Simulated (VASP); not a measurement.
Single-point calculation of InP

System: InP (2 atoms in the cell).
Method: DFT, plane waves, PAW, settings varied from a r2SCAN run (VASP 6.6.1).

The structure was built on a prototype by a generator. The geometry comes from this level: r2SCAN (a point of a series of strains).

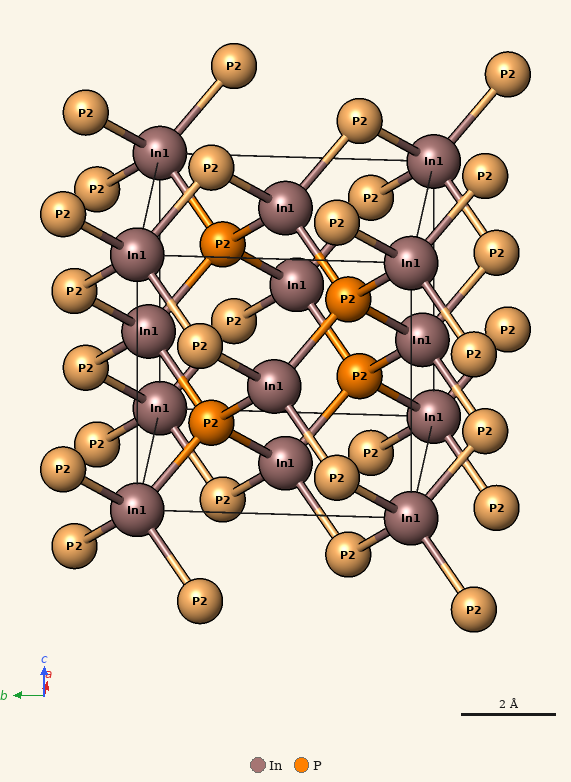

Fig. 1: The structure as given in the input (ball-and-stick view of the cell 4 times as large as that of the calculation, set on its symmetry axes, seen at an oblique angle; neighbours outside the cell are drawn fainter; atoms are numbered from 1 in the order of the input). Near neighbours in the crystal (not all of them lie inside the picture): In has 4 P at 2.56 Å; P has 4 In at 2.56 Å.

## INCAR
```
ENCUT = 520.000000
SIGMA = 0.010000
EDIFF = 1.00e-07
ALGO = Normal
METAGGA = R2SCAN
PREC = Accurate
IBRION = -1
ISIF = 2
ISMEAR = 0
NBANDS = 16
NSW = 0
LASPH = .TRUE.
LCHARG = .FALSE.
LWAVE = .FALSE.
NELMDL = -12
LREAL = Auto
NELM = 62
```

## KPOINTS
```
KPOINTS created by Atomic Simulation Environment
0
Gamma
8 8 8
0 0 0
```

## POSCAR
```
In P
 1.0000000000000000
    -0.0000000000000000    2.9537876348216452    2.9537876348216452
     2.9537876348216452    0.0000000000000000    2.9537876348216452
     2.9537876348216452    2.9537876348216452    0.0000000000000000
 In  P
   1   1
Cartesian
  0.0000000000000000  0.0000000000000000 -0.0000000000000000
  1.4768938174108228  1.4768938174108228  1.4768938174108228
```

Launch command:
```bash
mpirun -np 1 vasp_std
```

## OSZICAR
```
N       E                     dE             d eps       ncg     rms          rms(c)
DAV:   1     0.898061895992E+02    0.89806E+02   -0.85431E+03   928   0.128E+03
DAV:   2    -0.280712476944E+02   -0.11788E+03   -0.11262E+03  1064   0.310E+02
DAV:   3    -0.356793169165E+02   -0.76081E+01   -0.75798E+01  1192   0.765E+01
DAV:   4    -0.358958213043E+02   -0.21650E+00   -0.21645E+00  1224   0.140E+01
DAV:   5    -0.359066974224E+02   -0.10876E-01   -0.10876E-01  1400   0.257E+00
DAV:   6    -0.359068608049E+02   -0.16338E-03   -0.16338E-03  1256   0.303E-01
DAV:   7    -0.359068678987E+02   -0.70938E-05   -0.70937E-05  1416   0.547E-02
DAV:   8    -0.359068679758E+02   -0.77096E-07   -0.77149E-07  1272   0.611E-03
DAV:   9    -0.359068679772E+02   -0.13367E-08   -0.12717E-08   944   0.103E-03
DAV:  10    -0.359068679775E+02   -0.35880E-09   -0.38671E-09   864   0.575E-04
DAV:  11    -0.359068679778E+02   -0.26216E-09   -0.19096E-09   768   0.422E-04
DAV:  12    -0.359068679779E+02   -0.10959E-09   -0.11002E-09   744   0.296E-04    0.727E+00
DAV:  13    -0.323043693843E+02    0.36025E+01   -0.16378E+00  1136   0.281E+01    0.385E+00
DAV:  14    -0.322885460525E+02    0.15823E-01   -0.26318E-01  1168   0.387E+00    0.242E+00
DAV:  15    -0.322976672799E+02   -0.91212E-02   -0.16630E-02  1200   0.118E+00    0.106E+00
DAV:  16    -0.322991759969E+02   -0.15087E-02   -0.22040E-03  1120   0.380E-01    0.109E-01
DAV:  17    -0.322992013849E+02   -0.25388E-04   -0.35987E-04  1208   0.201E-01    0.142E-01
DAV:  18    -0.322992373554E+02   -0.35971E-04   -0.42583E-05  1288   0.516E-02    0.761E-02
DAV:  19    -0.322992322789E+02    0.50765E-05   -0.36781E-05  1128   0.821E-02    0.551E-02
DAV:  20    -0.322992318807E+02    0.39821E-06   -0.27120E-06  1232   0.115E-02    0.304E-02
DAV:  21    -0.322992319820E+02   -0.10127E-06   -0.10499E-07   920   0.522E-03    0.164E-02
DAV:  22    -0.322992321257E+02   -0.14366E-06   -0.34428E-07  1192   0.109E-02    0.122E-02
DAV:  23    -0.322992321056E+02    0.20104E-07   -0.18977E-08   576   0.177E-03
   1 F= -.32299232E+02 E0= -.32299232E+02  d E =-.320994E-43
```

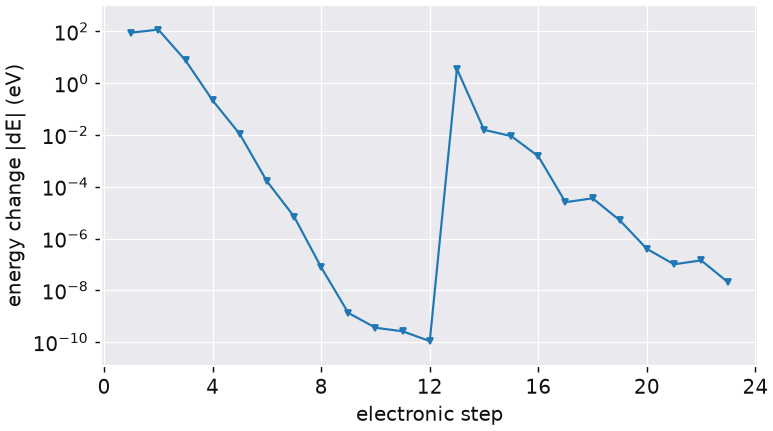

Fig. 2: Convergence of the self-consistent field: energy change |dE| against the electronic step. It takes 23 electronic steps.

## Parts of OUTCAR
```
k-points           NKPTS =     29   k-points in BZ     NKDIM =     29   number of bands    NBANDS=     16

   NELECT =      18.0000    total number of electrons

   dimension x,y,z NGX =    32 NGY =   32 NGZ =   32
   dimension x,y,z NGXF=    64 NGYF=   64 NGZF=   64

  energy-cutoff  :      520.00
  volume of cell :       51.54
      direct lattice vectors                 reciprocal lattice vectors
     0.000000000  2.953787635  2.953787635    -0.169274187  0.169274187  0.169274187
     2.953787635  0.000000000  2.953787635     0.169274187 -0.169274187  0.169274187
     2.953787635  2.953787635  0.000000000     0.169274187  0.169274187 -0.169274187

 k-points in reciprocal lattice and weights: KPOINTS created by Atomic Simulation Env
   0.00000000  0.00000000  0.00000000       0.002
   0.12500000  0.00000000  0.00000000       0.016
   0.25000000  0.00000000  0.00000000       0.016
   0.37500000  0.00000000  0.00000000       0.016
   0.50000000  0.00000000  0.00000000       0.008
   0.12500000  0.12500000  0.00000000       0.012
   0.25000000  0.12500000  0.00000000       0.047
   0.37500000  0.12500000  0.00000000       0.047
   0.50000000  0.12500000  0.00000000       0.047
  -0.37500000  0.12500000  0.00000000       0.047
  -0.25000000  0.12500000  0.00000000       0.047
  -0.12500000  0.12500000  0.00000000       0.023
   0.25000000  0.25000000  0.00000000       0.012
   0.37500000  0.25000000  0.00000000       0.047
   0.50000000  0.25000000  0.00000000       0.047
  -0.37500000  0.25000000  0.00000000       0.047
  -0.25000000  0.25000000  0.00000000       0.023
   0.37500000  0.37500000  0.00000000       0.012
   0.50000000  0.37500000  0.00000000       0.047
  -0.37500000  0.37500000  0.00000000       0.023
   0.50000000  0.50000000  0.00000000       0.006
   0.37500000  0.25000000  0.12500000       0.047
   0.50000000  0.25000000  0.12500000       0.094
  -0.37500000  0.25000000  0.12500000       0.047
   0.50000000  0.37500000  0.12500000       0.047
  -0.37500000  0.37500000  0.12500000       0.094
  -0.25000000  0.37500000  0.12500000       0.047
  -0.37500000  0.50000000  0.12500000       0.023
  -0.25000000  0.50000000  0.25000000       0.012

 E-fermi :   4.8487

 k-point     1 :       0.0000    0.0000    0.0000
  band No.  band energies     occupation
      1      -9.8575      2.00000
      2      -9.8575      2.00000
      3      -9.8575      2.00000
      4      -9.6908      2.00000
      5      -9.6908      2.00000
      6      -7.0815      2.00000
      7       4.7539      2.00000
      8       4.7539      2.00000
      9       4.7539      2.00000
     10       5.7839      0.00000
     11       9.1940      0.00000
     12       9.1940      0.00000
     13       9.1941      0.00000
     14      13.7541      0.00000
     15      14.6381      0.00000
     16      14.6381      0.00000

 k-point     2 :       0.1250    0.0000    0.0000
  band No.  band energies     occupation
      1      -9.8772      2.00000
      2      -9.8501      2.00000
      3      -9.8500      2.00000
      4      -9.6907      2.00000
      5      -9.6907      2.00000
      6      -6.9000      2.00000
      7       3.2576      2.00000
      8       4.5701      2.00000
      9       4.5701      2.00000
     10       6.6946      0.00000
     11       9.3379      0.00000
     12       9.4742      0.00000
     13       9.4742      0.00000
     14      13.9964      0.00000
     15      13.9964      0.00000
     16      14.5525      0.00000

 k-point     3 :       0.2500    0.0000    0.0000
  band No.  band energies     occupation
      1      -9.9219      2.00000
      2      -9.8338      2.00000
      3      -9.8338      2.00000
      4      -9.6883      2.00000
      5      -9.6883      2.00000
      6      -6.3958      2.00000
      7       1.3162      2.00000
      8       4.1991      2.00000
      9       4.1991      2.00000
     10       6.8590      0.00000
     11       9.9019      0.00000
     12       9.9019      0.00000
     13      10.4375      0.00000
     14      13.7774      0.00000
     15      13.7774      0.00000
     16      14.3402      0.00000

 k-point     4 :       0.3750    0.0000    0.0000
  band No.  band energies     occupation
      1      -9.9636      2.00000
      2      -9.8210      2.00000
      3      -9.8210      2.00000
      4      -9.6823      2.00000
      5      -9.6823      2.00000
      6      -5.7289      2.00000
      7      -0.2975      2.00000
      8       3.8939      2.00000
      9       3.8940      2.00000
     10       6.6502      0.00000
     11       9.9628      0.00000
     12       9.9628      0.00000
     13      11.8108      0.00000
     14      14.1502      0.00000
     15      14.7527      0.00000
     16      14.7527      0.00000

 k-point     5 :       0.5000    0.0000    0.0000
  band No.  band energies     occupation
      1      -9.9800      2.00000
      2      -9.8168      2.00000
      3      -9.8168      2.00000
      4      -9.6786      2.00000
      5      -9.6786      2.00000
      6      -5.3555      2.00000
      7      -0.9984      2.00000
      8       3.7808      2.00000
      9       3.7808      2.00000
     10       6.5559      0.00000
     11       9.9110      0.00000
     12       9.9110      0.00000
     13      12.2504      0.00000
     14      14.7264      0.00000
     15      15.9311      0.00000
     16      15.9311      0.00000

 [... the levels of 23 k-points are left out ...]

 k-point    29 :      -0.2500    0.5000    0.2500
  band No.  band energies     occupation
      1     -10.0161      2.00000
      2      -9.7954      2.00000
      3      -9.7593      2.00000
      4      -9.7119      2.00000
      5      -9.6755      2.00000
      6      -4.6309      2.00000
      7      -0.8604      2.00000
      8       1.7955      2.00000
      9       1.8585      2.00000
     10       9.3300      0.00000
     11       9.4581      0.00000
     12      10.7353      0.00000
     13      11.3412      0.00000
     14      15.4963      0.00000
     15      16.5829      0.00000
     16      17.3742      0.00000

  Total       -0.0365231     -0.0365231     -0.0365231      0.0000000     -0.0000000      0.0000000
  in kB       -1.1353008     -1.1353008     -1.1353008      0.0000000     -0.0000000      0.0000000
  external PRESSURE =      -1.1353008 kB  Pullay stress =       0.0000000 kB

 POSITION                                       TOTAL-FORCE (eV/Angst)
 -----------------------------------------------------------------------------------
      0.00000      0.00000      0.00000        -0.000000     -0.000000     -0.000000
      1.47689      1.47689      1.47689         0.000000      0.000000      0.000000
 -----------------------------------------------------------------------------------
    total drift:                               -0.000002     -0.000002     -0.000002

  FREE ENERGIE OF THE ION-ELECTRON SYSTEM (eV)
  ---------------------------------------------------
  free  energy   TOTEN  =       -32.2992321056 eV

  energy  without entropy=      -32.2992321056  energy(sigma->0) =      -32.29923211
```

## Key numbers

| quantity | value |
| --- | --- |
| outcome | converged |
| space group (tolerance 0.01 Å) | F-43m (216) |
| electrons treated | 18 |
| free energy | −32.2992 eV |
| Fermi energy | 4.849 eV |
| band gap | 1.03 eV |
| pressure | −0.11 GPa |
| largest force (length of the vector) | under 0.001 eV/Å |
| hardware | 1 CPU thread, shared host |
| wall time | 99 s |
| peak memory | 0.19 GiB |

## Remarks

Settings chosen away from the usual ones: NELMDL = -12; LREAL = Auto; NELM = 62.

Hardware: one MPI rank of Intel Xeon Platinum 8488C. The machine was shared with other jobs.
